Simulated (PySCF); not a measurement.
Geometry relaxation of C4H6FGa

- system: C4H6FGa
- method: PBE0-D3(BJ)/def2-SVP geometry optimisation, gas phase (PySCF 2.14.0)

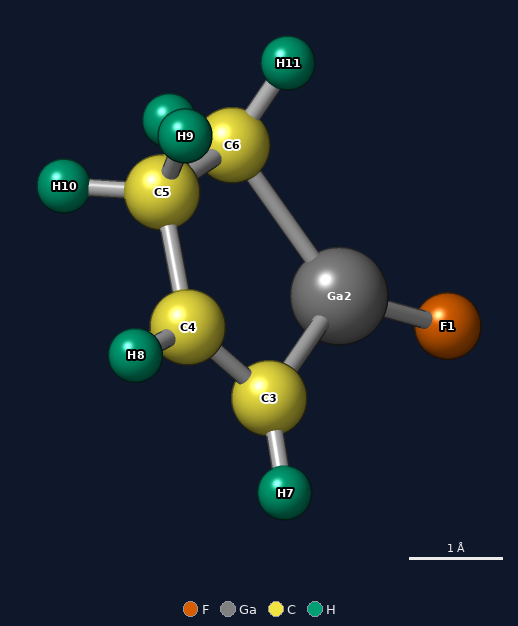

Fig. 1: The starting structure (ball-and-stick view, seen at a tilt; atoms are numbered from 1 in the order of the input). Sticks mark near contacts.

Results in brief

```csv
quantity,value
outcome,converged
total energy,−2179.787511 hartree
dipole moment,2.79 D
point group,C1
hardware,"1 CPU thread, shared host"
wall time,79 s
peak memory,0.51 GiB
```

Input
```
{"job": {"xc": "PBE0", "basis": "def2-SVP", "d3": "d3bj", "grid": 1, "shake": 0.01, "kind": "geom"}, "charge": 0, "multiplicity": 1}
F     -2.410090     2.242330    -1.023310
Ga    -1.147870     1.172730    -0.512250
C      0.792220     1.460690    -0.084350
C      1.290550     0.266720     0.262940
C      0.412250    -1.013040     0.295060
C     -1.046750    -0.854510    -0.122780
H      1.449890     2.338410    -0.086790
H      2.302070     0.093610     0.554520
H      0.475400    -1.376270     1.350260
H      0.924580    -1.738300    -0.317550
H     -1.740300    -1.169320     0.675880
H     -1.262260    -1.451320    -1.000650
```

The first line tells a small driver script what to run in PySCF; the rest is the geometry in Å.

Command:
```bash
OMP_NUM_THREADS=1 python <driver script> task.json out
```

Log
```
step   0  E = -2179.78042818  max force = 0.040822
step   1  E = -2179.78136239  max force = 0.029589
step   2  E = -2179.78562405  max force = 0.013330
step   3  E = -2179.78694162  max force = 0.009857
step   4  E = -2179.78744984  max force = 0.003583
step   5  E = -2179.78749623  max force = 0.000766
step   6  E = -2179.78751067  max force = 0.000442
optimisation converged
```

Trajectory as extended XYZ (Å, eV, eV/Å), 7 frames, from step=0 to step=6
```
12
Properties=species:S:1:pos:R:3:forces:R:3 step=0 energy=-59314.84667
F    -2.4101    2.2423   -1.0233   -0.4304   0.3401  -0.1623
Ga   -1.1479    1.1727   -0.5122    1.6102  -1.4237   0.6343
C     0.7922    1.4607   -0.0843   -0.4789   0.3116  -0.1991
C     1.2906    0.2667    0.2629   -2.0992  -0.7002  -0.3696
C     0.4123   -1.0130    0.2951    0.2937   1.1232   1.0634
C    -1.0468   -0.8545   -0.1228    0.0132   1.2001   0.3086
H     1.4499    2.3384   -0.0868   -0.2007   0.0026  -0.0412
H     2.3021    0.0936    0.5545    1.1560   0.0004   0.2699
H     0.4754   -1.3763    1.3503    0.0219  -0.0480  -0.4460
H     0.9246   -1.7383   -0.3175    0.3520  -0.7132  -0.3977
H    -1.7403   -1.1693    0.6759    0.0242   0.1215  -0.1495
H    -1.2623   -1.4513   -1.0007   -0.2620  -0.2144  -0.5108
12
Properties=species:S:1:pos:R:3:forces:R:3 step=1 energy=-59314.87209
F    -2.9911    1.3807   -0.7123    0.3013  -0.6627   0.2610
Ga   -1.4588    0.5701   -0.2926   -0.8892   1.5215  -0.6288
C     0.1631    1.6063   -0.3748    0.9527  -1.3596   0.4986
C     1.0913    0.6706   -0.0170    0.2872   0.6211   0.0093
C     0.7781   -0.7735    0.3091   -0.1116  -0.1083  -0.1435
C    -0.6985   -1.1396    0.1514   -0.2787  -0.7930   0.1343
H     0.4601    2.6297   -0.5739    0.0088   0.2600  -0.0583
H     2.1755    0.8734    0.1158   -0.3453   0.2892  -0.2281
H     1.1306   -0.9692    1.3385   -0.0330   0.0004  -0.0302
H     1.3973   -1.4323   -0.3321    0.0336   0.1676   0.0797
H    -1.1319   -1.5946    1.0548    0.0283  -0.0142  -0.0453
H    -0.8743   -1.8491   -0.6785    0.0458   0.0779   0.1513
12
Properties=species:S:1:pos:R:3:forces:R:3 step=2 energy=-59314.98806
F    -3.0652    1.2968   -0.7046    0.2622  -0.3418   0.1737
Ga   -1.4822    0.6114   -0.3081   -0.2274   0.6855  -0.3334
C     0.1933    1.5749   -0.3618    0.5997  -0.0009   0.1231
C     1.1357    0.6730   -0.0114   -0.3084  -0.2022   0.1202
C     0.7788   -0.7665    0.3063   -0.0113  -0.1683  -0.0553
C    -0.7105   -1.1195    0.1457   -0.0778  -0.2855   0.1013
H     0.4997    2.6014   -0.5607   -0.1138   0.1576  -0.0553
H     2.2102    0.8989    0.1108   -0.2212   0.1634  -0.1669
H     1.1214   -0.9708    1.3365   -0.0187  -0.0451  -0.0007
H     1.3931   -1.4279   -0.3324    0.0441   0.0488   0.0474
H    -1.1439   -1.5724    1.0490    0.0268  -0.0150  -0.0082
H    -0.8890   -1.8268   -0.6808    0.0458   0.0035   0.0541
12
Properties=species:S:1:pos:R:3:forces:R:3 step=3 energy=-59315.02391
F    -3.0940    1.2114   -0.6892   -0.1705   0.0134   0.0035
Ga   -1.4719    0.6642   -0.3344    0.4500  -0.1843   0.0636
C     0.2321    1.6030   -0.3565   -0.5069   0.2466  -0.0750
C     1.1177    0.6629   -0.0066    0.5051  -0.2965   0.1662
C     0.7755   -0.7817    0.3084   -0.2581   0.1168  -0.0640
C    -0.7157   -1.1158    0.1456   -0.1343   0.2064  -0.0392
H     0.5507    2.6341   -0.5507   -0.0754  -0.1652   0.0022
H     2.1814    0.9073    0.0859    0.1794   0.0247  -0.0019
H     1.1126   -0.9920    1.3389    0.0171   0.0292   0.0003
H     1.3982   -1.4337   -0.3279    0.0455   0.0250  -0.0235
H    -1.1512   -1.5624    1.0500   -0.0427   0.0302   0.0078
H    -0.8940   -1.8248   -0.6752   -0.0091  -0.0463  -0.0400
12
Properties=species:S:1:pos:R:3:forces:R:3 step=4 energy=-59315.03774
F    -3.0925    1.1947   -0.6824   -0.0911   0.0090   0.0078
Ga   -1.4623    0.6573   -0.3353    0.1842  -0.0353   0.0190
C     0.2312    1.5955   -0.3513   -0.0747   0.0999   0.0046
C     1.1357    0.6629   -0.0024    0.0063  -0.0587   0.0156
C     0.7714   -0.7770    0.3068   -0.0200   0.0102  -0.0033
C    -0.7201   -1.1073    0.1420   -0.0625   0.0257  -0.0392
H     0.5347    2.6262   -0.5500   -0.0099  -0.0268  -0.0171
H     2.2034    0.9071    0.0840    0.0320  -0.0059   0.0021
H     1.1060   -0.9894    1.3378    0.0145  -0.0052   0.0039
H     1.3951   -1.4302   -0.3284    0.0214  -0.0011  -0.0019
H    -1.1623   -1.5483    1.0463   -0.0101   0.0154   0.0038
H    -0.8989   -1.8188   -0.6785    0.0099  -0.0273   0.0047
12
Properties=species:S:1:pos:R:3:forces:R:3 step=5 energy=-59315.03900
F    -3.0947    1.1868   -0.6756   -0.0180  -0.0010   0.0148
Ga   -1.4569    0.6576   -0.3370    0.0394   0.0037  -0.0047
C     0.2325    1.5982   -0.3499   -0.0060   0.0097   0.0180
C     1.1367    0.6628   -0.0013   -0.0198   0.0158  -0.0108
C     0.7701   -0.7767    0.3065    0.0052  -0.0007   0.0071
C    -0.7218   -1.1060    0.1388   -0.0204  -0.0143  -0.0351
H     0.5347    2.6275   -0.5527    0.0077   0.0003  -0.0100
H     2.2060    0.9046    0.0844   -0.0005  -0.0071   0.0011
H     1.1043   -0.9893    1.3380    0.0040  -0.0060  -0.0005
H     1.3971   -1.4291   -0.3270    0.0032   0.0008  -0.0004
H    -1.1674   -1.5427    1.0436   -0.0040   0.0112   0.0065
H    -0.8990   -1.8212   -0.6793    0.0094  -0.0122   0.0140
12
Properties=species:S:1:pos:R:3:forces:R:3 step=6 energy=-59315.03939
F    -3.0964    1.1819   -0.6694    0.0093   0.0008   0.0125
Ga   -1.4539    0.6585   -0.3398   -0.0219   0.0038  -0.0081
C     0.2336    1.6007   -0.3491    0.0048  -0.0128   0.0100
C     1.1363    0.6633   -0.0010   -0.0060   0.0192  -0.0071
C     0.7691   -0.7765    0.3062    0.0102  -0.0013   0.0056
C    -0.7228   -1.1061    0.1357    0.0038  -0.0140  -0.0227
H     0.5370    2.6290   -0.5540    0.0077   0.0035  -0.0032
H     2.2062    0.9030    0.0850   -0.0059  -0.0034   0.0008
H     1.1025   -0.9893    1.3379   -0.0005  -0.0033  -0.0019
H     1.3983   -1.4283   -0.3260   -0.0035   0.0023  -0.0022
H    -1.1706   -1.5379    1.0418   -0.0025   0.0098   0.0048
H    -0.8978   -1.8257   -0.6789    0.0045  -0.0048   0.0115
```

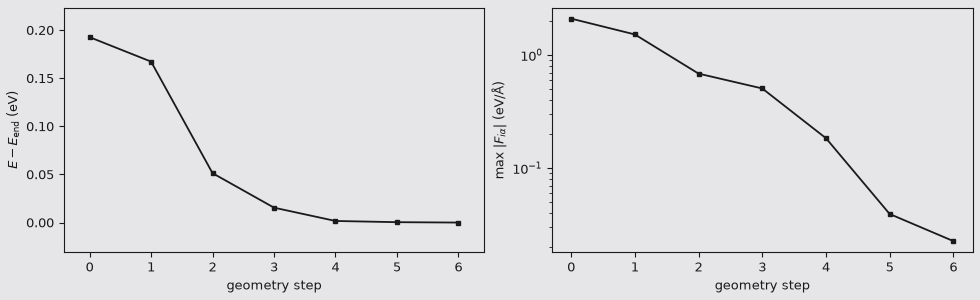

Fig. 2: Progress of the relaxation, step by step (steps are counted from 0).

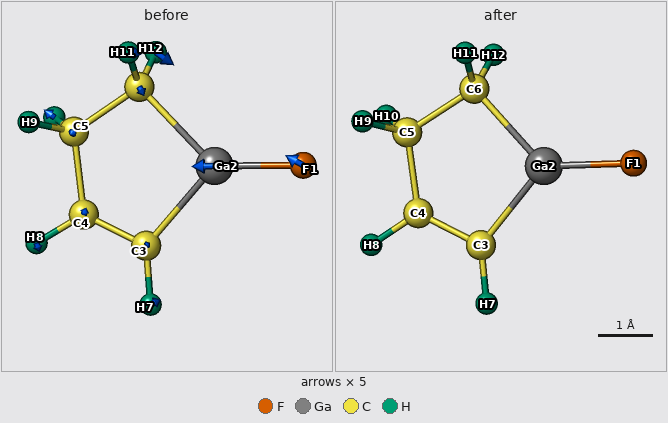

Fig. 3: Before (left) and after (right) the relaxation, at one scale (ball-and-stick view, seen at a tilt). The blue arrows give the displacements, magnified 5 times. Over 6 geometry steps the energy falls by 0.193 eV. The largest force component goes from 2.1 to 0.023 eV/Å. Ga2 moves most after the best rigid fit: 0.088 Å. By element the largest moves are Ga 0.088 Å, H 0.085 Å, F 0.078 Å, C 0.040 Å. Distances before and after: Ga2–C6 2.067 → 1.968 Å, Ga2–C3 2.007 → 1.933 Å, C4–C5 1.552 → 1.517 Å, C4–H8 1.067 → 1.100 Å. Among the angles that change: C3–Ga2–C6 93.1° → 96.5°, C3–C4–H8 124.6° → 121.4°, F1–Ga2–C6 134.2° → 131.3°. (Atoms are counted from 1 in the order of the input.)

Hardware used: one thread of Arm Neoverse V1. The machine was shared with other jobs.
